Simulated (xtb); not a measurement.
**C2H4FNO (SMILES C/N=C(/O)F): GFN1-xTB**

What is the solvation energy at fixed shape (GBSA, toluene) of C2H4FNO at GFN1-xTB? 

Program for the calculation: xtb 6.7.1.

5 further runs of the same task are left out: 5 set aside as unsound or not needed.

### Step 1. The system as given

C2H4FNO: 9 atoms, total charge 0, spin state singlet. As SMILES, `C/N=C(/O)F`. Geometry: relaxed at PBE0-D4/def2-TZVP. This is one conformer, not always the lowest.

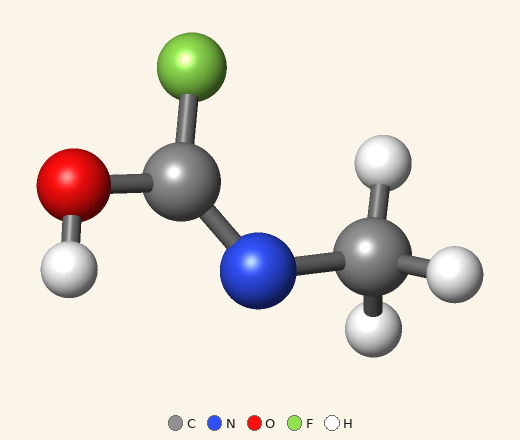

The structure, seen from a chosen angle (carbon grey, nitrogen blue, oxygen red, fluorine green, hydrogen white).

### Step 2. Energy and gradient at GFN1-xTB

The input, xcontrol:

```
$chrg 0
$spin 0
$end
```

The input, struc.xyz:

```xyz
9

C      1.128200     0.409700     0.602900
N      0.237000    -0.519200    -0.045400
C     -0.887500    -0.159600    -0.437800
O     -1.775900    -0.939200    -1.043000
F     -1.406500     1.057900    -0.326400
H      2.061600     0.464500     0.037400
H      1.378300     0.031500     1.597100
H      0.721900     1.420000     0.705400
H     -1.368600    -1.811800    -1.107200
```

On the command line:

```console
$ xtb --json -I xcontrol --gfn 1 --grad --parallel 1 -- struc.xyz > struc.out
```

The program printed:

```text
* xtb version 6.7.1
[...]
          :  # basis functions                  28          :
[...]
          :  # electrons                        30          :
[...]
          :  Hamiltonian                  GFN1-xTB          :
[...]
          :  net charge                          0          :
          :  unpaired electrons                  0          :
[...]
   *** convergence criteria satisfied after 9 iterations ***
[...]
         ::                     SUMMARY                     ::
         :::::::::::::::::::::::::::::::::::::::::::::::::::::
         :: total energy             -19.407729375838 Eh    ::
         :: gradient norm              0.021327204621 Eh/a0 ::
         :: HOMO-LUMO gap              5.615307044625 eV    ::
         ::.................................................::
         :: SCC energy               -19.556920589903 Eh    ::
         :: -> electrostatic           0.072192801177 Eh    ::
         :: repulsion energy           0.151342703877 Eh    ::
         :: dispersion energy         -0.002151489811 Eh    ::
         :: halogen bond corr.         0.000000000000 Eh    ::
         :: add. restraining           0.000000000000 Eh    ::
         :: total charge              -0.000000000000 e     ::
         :::::::::::::::::::::::::::::::::::::::::::::::::::::
[...]
        15        2.0000           -0.4486312             -12.2079 (HOMO)
        16                         -0.2422725              -6.5926 (LUMO)
[...]
     #   Z sym  total        # sym  WBO       # sym  WBO       # sym  WBO
 ---------------------------------------------------------------------------
     1   6 C    3.962 --     8 H    0.984     6 H    0.980     7 H    0.980
                             2 N    0.978
     2   7 N    3.036 --     3 C    1.789     1 C    0.978     4 O    0.114
                             5 F    0.112
     3   6 C    3.846 --     2 N    1.789     4 O    1.077     5 F    0.930
     4   8 O    2.085 --     3 C    1.077     9 H    0.843     2 N    0.114
     5   9 F    1.101 --     3 C    0.930     2 N    0.112
     6   1 H    1.014 --     1 C    0.980
     7   1 H    1.014 --     1 C    0.980
     8   1 H    1.004 --     1 C    0.984
     9   1 H    0.876 --     4 O    0.843
 ---------------------------------------------------------------------------
[...]
          | TOTAL ENERGY              -19.407729375838 Eh   |
          | GRADIENT NORM               0.021327204621 Eh/α |
          | HOMO-LUMO GAP               5.615307044625 eV   |
           -------------------------------------------------
[...]
```

Standard error:

```text
normal termination of xtb
```

Run time: 0.043 s. Hardware: 1 thread of Intel Xeon Platinum 8259CL at 2.50GHz (Skylake/Cascade Lake), shared host.

### Step 3. The energy at GFN1-xTB (GBSA toluene)

The input, .CHRG:

```
0
```

The input, .UHF:

```
0
```

The input, geo.gen:

```
9 C
 C N O F H
   1  1      1.12820000      0.40970000      0.60290000
   2  2      0.23700000     -0.51920000     -0.04540000
   3  1     -0.88750000     -0.15960000     -0.43780000
   4  3     -1.77590000     -0.93920000     -1.04300000
   5  4     -1.40650000      1.05790000     -0.32640000
   6  5      2.06160000      0.46450000      0.03740000
   7  5      1.37830000      0.03150000      1.59710000
   8  5      0.72190000      1.42000000      0.70540000
   9  5     -1.36860000     -1.81180000     -1.10720000
```

On the command line:

```console
$ xtb geo.gen --gbsa toluene --gfn 1 --scc -v | tee run.log
```

The program printed (excerpt; [...] marks lines left out):

```text
* xtb version 6.7.1
[...]
      * Solvation model:               GBSA
        Solvent                        toluene
[...]
        Solvent mass                       9.2140E+01 g/mol
[...]
          :  # basis functions                  28          :
[...]
          :  # electrons                        30          :
[...]
          :  Hamiltonian                  GFN1-xTB          :
[...]
          :  net charge                          0          :
          :  unpaired electrons                  0          :
[...]
   *** convergence criteria satisfied after 10 iterations ***
[...]
         ::                     SUMMARY                     ::
         :::::::::::::::::::::::::::::::::::::::::::::::::::::
         :: total energy             -19.414214916871 Eh    ::
         :: total w/o Gsasa/hb       -19.413009938676 Eh    ::
         :: gradient norm              0.022506156990 Eh/a0 ::
         :: HOMO-LUMO gap              5.573825668126 eV    ::
         ::.................................................::
         :: HOMO orbital eigv.       -12.363314666700 eV    ::
         :: LUMO orbital eigv.        -6.789488998574 eV    ::
         ::.................................................::
         :: SCC energy               -19.563406130937 Eh    ::
         :: -> electrostatic           0.074615043186 Eh    ::
         :: -> Gsolv                  -0.006736008976 Eh    ::
         ::    -> Gelec               -0.005531030780 Eh    ::
         ::    -> Gsasa               -0.005433751192 Eh    ::
         ::    -> Ghb                  0.000000000000 Eh    ::
         ::    -> Gshift               0.004228772997 Eh    ::
[...]
        15        2.0000           -0.4543435             -12.3633 (HOMO)
        16                         -0.2495091              -6.7895 (LUMO)
[...]
          | TOTAL ENERGY              -19.414214916871 Eh   |
          | GRADIENT NORM               0.022506156990 Eh/α |
          | HOMO-LUMO GAP               5.573825668126 eV   |
           -------------------------------------------------
[...]
```

Standard error:

```text
normal termination of xtb
```

Wall time 0.043 s (1 thread of Intel Xeon Platinum 8259CL at 2.50GHz (Skylake/Cascade Lake), shared host).

### Step 4. Outcome

Level: GFN1-xTB.

| quantity | value |
| --- | --- |
| gas phase: total energy | -19.40773 Eh |
| gas phase: dipole moment | 1.75 D |
| gas phase: HOMO energy | -12.21 eV |
| gas phase: LUMO energy | -6.59 eV |
| gas phase: HOMO–LUMO gap | 5.62 eV |
| gas phase: dispersion energy | -5.65 kJ/mol |
| gas phase: largest force on an atom | 0.585 eV/Å |
| GBSA, toluene: total energy | -19.41421 Eh |
| GBSA, toluene: dipole moment | 1.92 D |
| GBSA, toluene: HOMO energy | -12.36 eV |
| GBSA, toluene: LUMO energy | -6.79 eV |
| GBSA, toluene: HOMO–LUMO gap | 5.57 eV |
| GBSA, toluene: dispersion energy | -5.65 kJ/mol |
| GBSA, toluene: solvent term in the energy | -17.7 kJ/mol |
| energy change from gas to solvent at fixed shape | -0.176 eV |

What this shows: The solvent model (GBSA, toluene) lowers the energy by 0.18 eV (−4.1 kcal/mol) at the same shape. The largest force (gas phase) is 0.59 eV/Å: the shape isn't a stationary point for this species at this level. Mulliken charges (gas phase) run from -0.49 on O4 to +0.61 on C3. Mulliken charges (GBSA, toluene) run from -0.50 on O4 to +0.60 on C3.
